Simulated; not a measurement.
# Offsets and T(E) for SrO/LiCl

Aim: the band alignment of SrO/LiCl and what a thin layer of the second crystal passes. The lead is SrO rock salt(001) and the layer set into it LiCl rock salt(001), on a common net of side 3.642 Å (-0.9 % and +0.0 % against typed lattice constants near PBE's). Layer spacings come from each crystal relaxed along the normal on that net, and the joins take the mean spacing. The first steps treat the bulk crystals alone. LDA has lattice constants of its own, so the true strain differs.

Main program and level: unnamed code; LDA DFT, plane waves, PAW files, in the first sound run; inputs show where later runs differ.

## 1. The starting structure

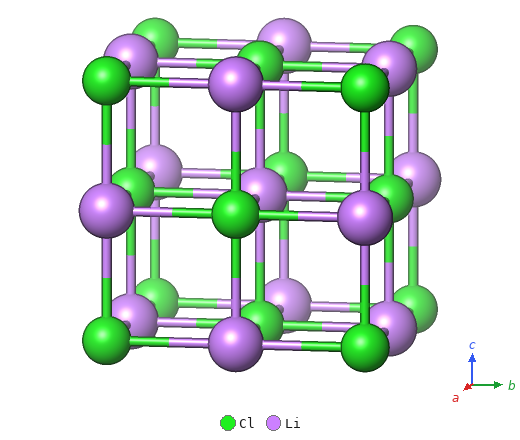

Start, viewed slightly off an axis; chlorine green, lithium purple. This picture shows the conventional cell, with its axes. Some periodic images of atoms are drawn too.

Structure file:

```cif
data_structure
_symmetry_space_group_name_H-M 'P 1'
_symmetry_Int_Tables_number 1
_cell_length_a 3.6420
_cell_length_b 3.6420
_cell_length_c 5.1496
_cell_angle_alpha 90.000
_cell_angle_beta 90.000
_cell_angle_gamma 90.000
_cell_volume 68.31
loop_
_atom_site_label
_atom_site_type_symbol
_atom_site_fract_x
_atom_site_fract_y
_atom_site_fract_z
_atom_site_occupancy
Cl1 Cl 0.00000 0.00000 0.00000 1
Li2 Li 0.50000 0.50000 0.00000 1
Cl3 Cl 0.50000 0.50000 0.50000 1
Li4 Li 0.00000 0.00000 0.50000 1
```

## 2. Relaxing along the normal, strain 0.0001, crystal LiCl rock salt(001)

The crystal is held to the common net and relaxed along the normal.

Contents of input.yaml:

```yaml
crystal:
  lattice:
    - [3.642, 0.0, 0.0]
    - [0.0, 3.642, 0.0]
    - [0.0, 0.0, 5.1496039441]
  atoms:
    - { symbol: Cl, position: [0.0, 0.0, 0.0] }
    - { symbol: Li, position: [0.5, 0.5, 0.0] }
    - { symbol: Cl, position: [0.5, 0.5, 0.5] }
    - { symbol: Li, position: [0.0, 0.0, 0.5] }
kpoints:
  mp_grid: { grid: [6, 6, 6] }
scf:
  occupations: { method: fixed }
  max_iter: 120
hamiltonian:
  xc: lda
output: {}
relax:
  f_tol: 0.01
  max_steps: 40
  cell: { fix: [a, b, angles] }
```

On the command line:

```console
> dft run input.yaml --threads 4 --pin off --max-ram 10240MiB --backend cpu --events-out ev --progress --plain --runs-dir out
```

Numbers of over 12 decimals in the logs are rounded to 6 here.

The program printed:

```text
Engine: dft, aarch64-unknown-linux-gnu
Pseudopotentials: kind: paw
Pseudopotential: Cl, paw, valence charge 7, recommended cutoff 420 eV (normal), Cl.paw
Pseudopotential: Li, paw, valence charge 3, recommended cutoff 420 eV (normal), Li.paw
Functional definition: SPW92
  exchange = slater_x
  correlation = pw_c
Crystal: 4 atoms, lattice volume = 68.305 Å³
Basis set: ecut = 420 eV, 1337 PW (Γ)
Bands: 14, of which v1, the nominal top of the filled ones, is band 10 counted from 1 (9 counted from 0)
Symmetry: 32 space group operations
Space group: I4/mmm (ITA 139), of the structure as read, at distance tolerance 4.1e-5 Å
k-points: 40 of 216
Non-local potential: Cl, projectors of the file, l = 0: 2, l = 1: 2, l = 2: 2
Non-local potential: Li, projectors of the file, l = 0: 3, l = 1: 2, l = 2: 1
PAW form: soft (Blöchl's): semilocal exchange-correlation on the pseudo side does not see the compensation charge
PAW frozen core: Cl, regenerated for the run's functional, and the local potential with it (the file was generated under x = pbe(κ = 0.804, μ = 0.219515), c = pbe(β = 0.066725))
PAW one-centre angular grid: Cl, 110 points (default); XC on 64 Gauss nodes
PAW one-centre angular grid: Li, 110 points (default); XC on 64 Gauss nodes
Initial density: superposition of atomic densities (neutral atoms: chi_scale 0, normalization atom), corrected by the library's trained network
Initial wavefunctions: pseudopotential atomic-orbital guess
Functional: x = slater, c = lda
SCF iter   1: F=—  HF=-2498.882594 eV  |F-HF|=—  |Δ(HF+E_count)|=         —  Δρ=6.94e-3  dr2=2.75e-2  ethr=1.77e-3  ⟨swp⟩=3.8  Hψ=2302  notcnv=0  defer=16
preconditioner: auto → none  [insulator: Δε(μ)=5.853 eV  Ē_g=12.598 eV  n_scr=14 (ndim 8)  ℏωp=18.0 eV  f_vac=0.000  ε∞_Penn≈3.0]
SCF iter   2: F=—  HF=-2498.867890 eV  |F-HF|=—  |Δ(HF+E_count)|=   1.47e-2  Δρ=3.02e-3  dr2=2.60e-3  ethr=1.38e-4  ⟨swp⟩=2.9  Hψ=1346  notcnv=0  defer=80
SCF iter   3: F=—  HF=-2498.865866 eV  |F-HF|=—  |Δ(HF+E_count)|=   2.02e-3  Δρ=7.15e-4  dr2=3.86e-4  ethr=1.30e-5  ⟨swp⟩=2.0  Hψ=1040  notcnv=0  defer=78
SCF iter   4: F=—  HF=-2498.865719 eV  |F-HF|=—  |Δ(HF+E_count)|=   1.47e-4  Δρ=8.97e-5  dr2=2.99e-6  ethr=1.93e-6  ⟨swp⟩=2.4  Hψ=937  notcnv=0  defer=6
SCF iter   5: F=—  HF=-2498.865713 eV  |F-HF|=—  |Δ(HF+E_count)|=   5.94e-6  Δρ=9.88e-6  dr2=4.13e-8  ethr=1.49e-8  ⟨swp⟩=2.5  Hψ=854  notcnv=0
SCF iter   6: F=-2498.865713 eV  HF=-2498.865713 eV  |F-HF|=3.64e-12  |Δ(HF+E_count)|=   1.60e-8  Δρ=7.33e-7  dr2=1.04e-10  ethr=2.07e-10  ⟨swp⟩=2.0  Hψ=1937  notcnv=0
SCF 1 converged in 6 iterations: F = -2498.865713 eV  dr2 = 1.04e-10
  greatest PAW one-centre occupation: 1.000 electrons in one spin orbital (limit 2), on the Li atom at site 3 (counted from 0), in its partial waves of l = 0
relax step   1: F+E_penalty+E_count = -2498.86571284 eV  Δ(F+E_penalty+E_count) = +0.000e0 eV  max|allowed force component| = 2.573e-30 eV/Å  Δτ_max = 0.0000 Å  P = -3.540 GPa  Ω = 68.305 Å³  fix = [a, b, alpha, beta, gamma]  reactions: a -3.540, b -3.540 GPa  (6 SCF iters, dr2 threshold 1.00e-7 eV, accepted)
Crystal: 4 atoms, lattice volume = 66.448 Å³
Basis set: ecut = 420 eV, 1297 PW (Γ)
Initial density: handed on by an earlier stage of this run
Initial wavefunctions: those handed on with the density
iter 1 solved again at ethr=5.32e-6 eV; its pass at ethr=3.10e-3 eV (dr2=1.06e-3 eV) is discarded
SCF iter   1: F=—  HF=-2498.899679 eV  |F-HF|=—  |Δ(HF+E_count)|=         —  Δρ=1.26e-3  dr2=1.21e-3  ethr=5.32e-6  ⟨swp⟩=2.0  Hψ=3285  notcnv=0  defer=38
automatic band count: iteration 1 solves 13 bands in place of 14: the levels show a gap, and the empty bands left out lie too high to hold charge; the band table lists the bands solved (type scf.n_extra_bands for more)
preconditioner: auto → none  [insulator: Δε(μ)=6.034 eV  Ē_g=12.454 eV  n_scr=14 (ndim 8)  ℏωp=18.2 eV  f_vac=0.000  ε∞_Penn≈3.1]
SCF iter   2: F=—  HF=-2498.899385 eV  |F-HF|=—  |Δ(HF+E_count)|=   2.94e-4  Δρ=5.64e-4  dr2=2.29e-4  ethr=5.32e-6  ⟨swp⟩=2.4  Hψ=786  notcnv=0  defer=20
SCF iter   3: F=—  HF=-2498.899353 eV  |F-HF|=—  |Δ(HF+E_count)|=   3.24e-5  Δρ=8.66e-5  dr2=4.76e-6  ethr=1.15e-6  ⟨swp⟩=2.0  Hψ=841  notcnv=0
SCF iter   4: F=-2498.899351 eV  HF=-2498.899352 eV  |F-HF|=1.07e-7  |Δ(HF+E_count)|=   1.14e-6  Δρ=2.57e-5  dr2=3.27e-7  ethr=2.00e-9  ⟨swp⟩=4.7  Hψ=1854  notcnv=0
SCF 2 converged in 4 iterations: F = -2498.899351 eV  dr2 = 3.27e-7
relax step   2: F+E_penalty+E_count = -2498.89935144 eV  Δ(F+E_penalty+E_count) = -3.364e-2 eV  max|allowed force component| = 8.258e-31 eV/Å  Δτ_max = 0.0000 Å  P = -2.768 GPa  Ω = 66.448 Å³  energy of the carried Pulay correction = +5.050e-5 eV  fix = [a, b, alpha, beta, gamma]  reactions: a -3.070, b -3.070 GPa  (4 SCF iters, dr2 threshold 4.00e-7 eV, accepted)
Crystal: 4 atoms, lattice volume = 63.518 Å³
Basis set: ecut = 420 eV, 1225 PW (Γ)
iter 1 solved again at ethr=1.66e-5 eV; its pass at ethr=3.10e-3 eV (dr2=3.31e-3 eV) is discarded
SCF iter   1: F=—  HF=-2498.911114 eV  |F-HF|=—  |Δ(HF+E_count)|=         —  Δρ=2.35e-3  dr2=3.83e-3  ethr=1.66e-5  ⟨swp⟩=2.1  Hψ=3459  notcnv=0  defer=35
automatic band count: iteration 1 solves 13 bands in place of 14: the levels show a gap, and the empty bands left out lie too high to hold charge; the band table lists the bands solved (type scf.n_extra_bands for more)
preconditioner: auto → none  [insulator: Δε(μ)=6.247 eV  Ē_g=12.643 eV  n_scr=14 (ndim 8)  ℏωp=18.6 eV  f_vac=0.000  ε∞_Penn≈3.2]
SCF iter   2: F=—  HF=-2498.910038 eV  |F-HF|=—  |Δ(HF+E_count)|=   1.08e-3  Δρ=1.00e-3  dr2=6.95e-4  ethr=1.66e-5  ⟨swp⟩=2.9  Hψ=849  notcnv=0  defer=29
SCF iter   3: F=—  HF=-2498.909878 eV  |F-HF|=—  |Δ(HF+E_count)|=   1.60e-4  Δρ=1.04e-4  dr2=3.59e-6  ethr=3.47e-6  ⟨swp⟩=2.5  Hψ=896  notcnv=0  defer=24
SCF iter   4: F=—  HF=-2498.909877 eV  |F-HF|=—  |Δ(HF+E_count)|=   9.64e-7  Δρ=1.19e-5  dr2=8.12e-8  ethr=2.00e-9  ⟨swp⟩=4.6  Hψ=1924  notcnv=0
SCF iter   5: F=-2498.909877 eV  HF=-2498.909877 eV  |F-HF|=8.49e-9  |Δ(HF+E_count)|=   1.77e-8  Δρ=3.67e-6  dr2=1.13e-8  ethr=4.06e-10  ⟨swp⟩=2.0  Hψ=1843  notcnv=0
SCF 3 converged in 5 iterations: F = -2498.909877 eV  dr2 = 1.13e-8
relax step   3: F+E_penalty+E_count = -2498.90987704 eV  Δ(F+E_penalty+E_count) = -1.053e-2 eV  max|allowed force component| = 7.704e-31 eV/Å  Δτ_max = 0.0000 Å  P = -0.997 GPa  Ω = 63.518 Å³  energy of the carried Pulay correction = +1.331e-4 eV  fix = [a, b, alpha, beta, gamma]  reactions: a -2.168, b -2.168 GPa  (5 SCF iters, dr2 threshold 4.00e-7 eV, accepted)
[...]
relax step   4: F+E_penalty+E_count = -2498.91369582 eV  Δ(F+E_penalty+E_count) = -3.819e-3 eV  max|allowed force component| = 7.981e-31 eV/Å  Δτ_max = 0.0000 Å  P = -1.643 GPa  Ω = 64.442 Å³  energy of the carried Pulay correction = +1.066e-4 eV  fix = [a, b, alpha, beta, gamma]  reactions: a -2.476, b -2.476 GPa  (4 SCF iters, dr2 threshold 4.00e-7 eV, accepted)
Initial wavefunctions: pseudopotential atomic-orbital guess (no wavefunctions were taken with the density)
iter 1 solved again at ethr=3.67e-8 eV; its pass at ethr=3.10e-3 eV (dr2=7.35e-6 eV) is discarded
SCF iter   1: F=—  HF=-2498.913588 eV  |F-HF|=—  |Δ(HF+E_count)|=         —  Δρ=3.42e-5  dr2=3.19e-7  ethr=3.67e-8  ⟨swp⟩=3.0  Hψ=3907  notcnv=0  defer=64
preconditioner: auto → none  [insulator: Δε(μ)=6.196 eV  Ē_g=12.892 eV  n_scr=14 (ndim 8)  ℏωp=18.5 eV  f_vac=0.000  ε∞_Penn≈3.1]
SCF iter   2: F=—  HF=-2498.913586 eV  |F-HF|=—  |Δ(HF+E_count)|=   2.00e-6  Δρ=1.57e-5  dr2=2.13e-8  ethr=1.60e-9  ⟨swp⟩=2.0  Hψ=851  notcnv=0  defer=4
SCF iter   3: F=—  HF=-2498.913586 eV  |F-HF|=—  |Δ(HF+E_count)|=   1.06e-8  Δρ=6.75e-6  dr2=3.63e-9  ethr=1.06e-10  ⟨swp⟩=1.0  Hψ=560  notcnv=0  defer=4
SCF iter   4: F=-2498.913586 eV  HF=-2498.913586 eV  |F-HF|=1.36e-12  |Δ(HF+E_count)|=   2.90e-9  Δρ=3.06e-7  dr2=1.72e-11  ethr=1.00e-12  ⟨swp⟩=3.3  Hψ=2349  notcnv=0
SCF 5 converged in 4 iterations: F = -2498.913586 eV  dr2 = 1.72e-11
relax step   5: F+E_penalty+E_count = -2498.91358625 eV  Δ(F+E_penalty+E_count) = +1.096e-4 eV  max|allowed force component| = 8.936e-31 eV/Å  Δτ_max = 0.0000 Å  P = -1.642 GPa  Ω = 64.442 Å³  fix = [a, b, alpha, beta, gamma]  reactions: a -2.475, b -2.475 GPa  stress off target by 2.46e-2 GPa on what of the cell is left free  SCF on the basis re-selected at this cell (its energy is not comparable with the rows above)  (4 SCF iters)
basis re-selected at this cell: Δ(F+E_penalty+E_count) = +1.096e-4 eV, ΔP = +0.001 GPa vs the last step (what re-selecting the basis moved, of the pressure what is left beyond the Pulay correction that the steps carried, after the strain that the cell walked since its last selection, with what the two solves' SCF thresholds leave and, on support functions, any second-order correction that the steps lacked; it is no m [...]
SCF converged after 4 iterations
Free energy (F): -2498.913586 eV
Harris-Foulkes:  -2498.913586 eV  (|F-HF|=1.36e-12)
Internal energy: -2498.913586 eV  (E = F + TS)
E sigma→0 (E₀):  -2498.913586 eV
Fermi energy:    1.958756 eV
--- Per-component energies (eV) ---
  E_band       = -199.911876
  E_kinetic    = 367.524387
  E_local      = -632.866646  (includes V_loc(G=0)·N_el)
  E_nonlocal   = -5.535344
  E_hartree    = 181.452755
  E_xc         = -234.432320
  E_vxc        = -272.390078  (∫ρ·V_xc dr)
  E_paw        = -1287.689787  (= ΣΔE_a)
  E_vpaw       = -19.549950  (= ΣTr[D̂ρ^β])
  E_aug_tail   = 0.000216  (compensation charges beyond the density's cutoff)
  E_ewald      = -887.747831
  E_core_change = 0.380983  (= ΣΔE_core)
  E_smearing   = -0.000000  (= −TS)
  E_closure    = 0.000000  (closes the sum)
  Σ components = -2498.913586   (vs F -2498.913586, Δ=0.00e0)
--- Forces (eV/Å), atoms counted from 1 ---
  atom   1  Cl     0.00000000    -0.00000000     0.00000000
  atom   2  Li    -0.00000000     0.00000000     0.00000000
  atom   3  Cl    -0.00000000    -0.00000000     0.00000000
  atom   4  Li    -0.00000000    -0.00000000     0.00000000
  max |Σ_I F_I| component: 1.50e-30 eV/Å
--- Stress (GPa, compression-positive) ---
       -2.474579       0.000000       0.000000
        0.000000      -2.474579       0.000000
        0.000000       0.000000       0.024583
  P = ⅓ Tr σ = -1.6415 GPa (-16.415 kbar)
--- Relaxed structure (4 steps of the walk, 4 accepted, 1 SCFs on fresh bases) ---
  F+E_penalty+E_count = -2498.91358625 eV   max|allowed force component| = 8.936e-31 eV/Å   (the final SCF, on the basis selected at the relaxed cell)
  cell:  # Å, volume = 64.4422 Å³
    - [3.642, 0, 0.0]
    - [0, 3.642, 0.0]
    - [0.0, 0.0, 4.858366]
  atoms:
    - { symbol: Cl, position: [0, 0, 0.0] }
    - { symbol: Li, position: [0.5, 0.5, 0.0] }
    - { symbol: Cl, position: [0.5, 0.5, 0.5] }
    - { symbol: Li, position: [0, 0, 0.5] }
```

The job ended after 2.4 s (4 threads of Arm Neoverse V1, shared host; peak memory 0.34 GiB; 8.3 s of CPU time).

The steps of the relaxation:

```tsv
step	energy less that of the first step (eV)	largest force component (eV/Å)	pressure (GPa)	volume (Å³)
1	0.0000	0.0000	-3.54	68.31
2	-0.0336	0.0000	-2.77	66.45
3	-0.0442	0.0000	-1.00	63.52
4	-0.0480	0.0000	-1.64	64.44
5*	-0.0479	0.0000	-1.64	64.44
```

Relaxation steps marked * repeat the geometry before them on a plane-wave basis chosen anew for their cell, so energy and pressure can jump there.

Forces are held to the 32 operations that the run works with; a distortion that breaks them can't arise in this run.

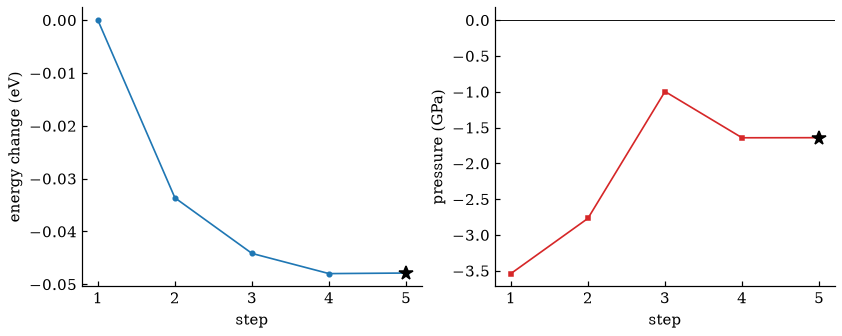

Energy and pressure along the relaxation. Stars mark steps on a basis chosen anew.

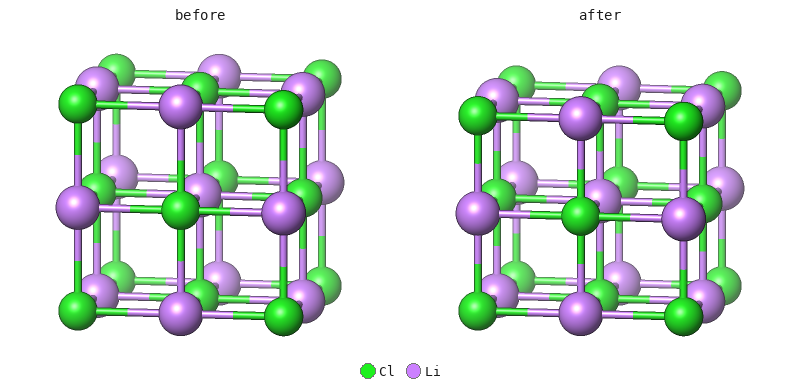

Before and after, at one scale.

```tsv
cell as run	before	after	change
a (Å)	3.642	3.642	+0.0 %
b (Å)	3.642	3.642	+0.0 %
c (Å)	5.150	4.858	-5.7 %
volume (Å³/atom)	17.08	16.11	-5.7 %
```

Final coordinates:

```cif
data_structure
_symmetry_space_group_name_H-M 'P 1'
_symmetry_Int_Tables_number 1
_cell_length_a 3.6420
_cell_length_b 3.6420
_cell_length_c 4.8584
_cell_angle_alpha 90.000
_cell_angle_beta 90.000
_cell_angle_gamma 90.000
_cell_volume 64.44
loop_
_atom_site_label
_atom_site_type_symbol
_atom_site_fract_x
_atom_site_fract_y
_atom_site_fract_z
_atom_site_occupancy
Cl1 Cl 0.00000 0.00000 0.00000 1
Li2 Li 0.50000 0.50000 0.00000 1
Cl3 Cl 0.50000 0.50000 0.50000 1
Li4 Li 0.00000 0.00000 0.50000 1
```

Numbers from this step:

```
free energy  : -2498.9136 eV
Fermi energy : 1.959 eV
pressure     : -1.642 GPa
```

## 3. The bulk crystal and its band edges, strain 0.0001, crystal LiCl rock salt(001)

The band edges of this cell are searched, off the mesh as well.

Contents of input.yaml:

```yaml
crystal:
  lattice:
    - [3.642, 0.0, 0.0]
    - [0.0, 3.642, 0.0]
    - [0.0, 0.0, 4.8583659112]
  atoms:
    - { symbol: Cl, position: [0.0, 0.0, 0.0] }
    - { symbol: Li, position: [0.5, 0.5, 0.0] }
    - { symbol: Cl, position: [0.5, 0.5, 0.5] }
    - { symbol: Li, position: [0.0, 0.0, 0.5] }
kpoints:
  mp_grid: { grid: [8, 8, 6] }
  band_path: { path: [VBM, CBM], npoints: 24 }
scf:
  occupations: { method: fixed }
  max_iter: 120
hamiltonian:
  xc: lda
output:
  eigenvalues: true
checkpoint:
  write: LiCl.run
  compress: false
  write_wavefunctions: false
```

The program printed:

```text
[...]
Crystal: 4 atoms, lattice volume = 64.442 Å³
Basis set: ecut = 420 eV, 1241 PW (Γ)
Bands: 14, of which v1, the nominal top of the filled ones, is band 10 counted from 1 (9 counted from 0)
Symmetry: 32 space group operations
[...]
k-points: 60 of 384
[...]
SCF iter   1: F=—  HF=-2498.930029 eV  |F-HF|=—  |Δ(HF+E_count)|=         —  Δρ=7.11e-3  dr2=2.54e-2  ethr=1.77e-3  ⟨swp⟩=3.8  Hψ=3447  notcnv=0  defer=27
[...]
SCF iter   6: F=-2498.913683 eV  HF=-2498.913683 eV  |F-HF|=2.82e-11  |Δ(HF+E_count)|=   2.74e-8  Δρ=9.59e-7  dr2=1.73e-10  ethr=3.00e-10  ⟨swp⟩=2.2  Hψ=3549  notcnv=0
SCF 1 converged in 6 iterations: F = -2498.913683 eV  dr2 = 1.73e-10
[...]
NSCF: frozen V_eff on 40 k-points
[...]
SCF converged after 6 iterations
Free energy (F): -2498.913683 eV
[...]
Internal energy: -2498.913683 eV  (E = F + TS)
E sigma→0 (E₀):  -2498.913683 eV
Fermi energy:    1.958686 eV
[...]
--- Band table (eV; the first three rows and the last of 60) ---
  k-point 0: bands = [... 6 lower, 0.5369, 1.7558, 1.9587, 1.9587, 8.1544, 9.5243, 9.5941, 13.3628]
  k-point 1: bands = [... 6 lower, 0.6192, 1.5411, 1.8475, 1.8475, 8.5062, 9.6587, 9.7563, 13.2245]
  k-point 2: bands = [... 6 lower, 0.8519, 0.9798, 1.5576, 1.5576, 9.4463, 10.0777, 10.2390, 12.0735]
  k-point 59: bands = [... 6 lower, -0.3688, -0.3688, 0.6080, 0.6080, 11.5563, 11.5563, 12.0363, 12.0363]
```

The job ended after 1.9 s (4 threads; peak memory 0.33 GiB; 6.3 s of CPU time).

This step gave:

- free energy: -2498.9137 eV
- gap on the k-mesh: 6.196 eV
- gap on path: 6.196 eV, by band count; negative where bands overlap
- edge places on path: 0, 0 1/A along the path

Levels at VBM (eV): -3.26, -1.42, -1.42, -0.20, 0.00, 0.00, 6.20, 7.57, 7.64.

The searched edges give 6.20 eV, as on the mesh.

[end of part 1 of 6]

[Logs are printed without paths, hosts, clocks, repeated set-up lines and the standing remarks that a program may print on its own settings, such as how far it seeks lower states.]

[Hosts, paths, dates, database ids (printed as entryN), source tags and the programs' standing remarks are cut or masked in the printed files.]
